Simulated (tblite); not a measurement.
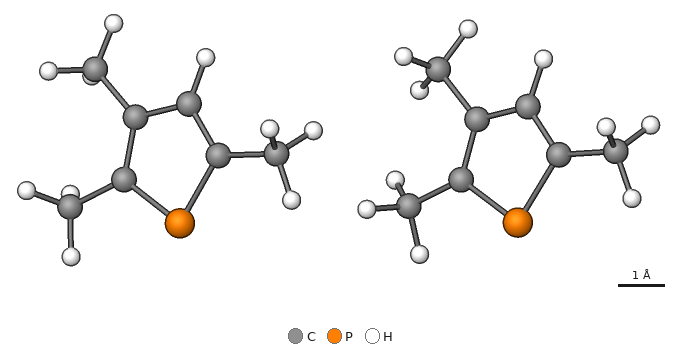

Two geometries of C7H10P (charge −1), drawn at one scale. One is the start of a relaxation, the other its converged end. The picture is a ball-and-stick view, seen at a tilt.

Method: GFN2-xTB geometry optimisation, gas phase (tblite 0.8.0). 

Which one is relaxed?

Answer. The left one is the relaxed one. After 104 geometry steps the energy has fallen by 10.3 kcal/mol. The atom that moves furthest after the best rigid fit is an H atom (0.56 Å). By element the largest moves are H 0.56 Å, C 0.09 Å, P 0.05 Å. Near-neighbour distances that change, for instance: C–C 1.359 → 1.402 Å, C–H 1.133 → 1.096 Å, C–P 1.795 → 1.758 Å, C–C 1.350 → 1.380 Å. Among the angles between lasting bonds that change: H–C–H 114.6° → 107.3°, C–C–P 106.0° → 112.3°, C–C–H 105.0° → 111.2°. Among other motions, torsion angles change about C–C by about 30°, C–C by about 25°.

The GFN2-xTB geometry optimisation behind this (18 atoms in its input) needed 1.1 s of wall time on one thread of Arm Neoverse N1, with a peak memory of 0.18 GiB. The host was shared with other jobs, which can slow a run.
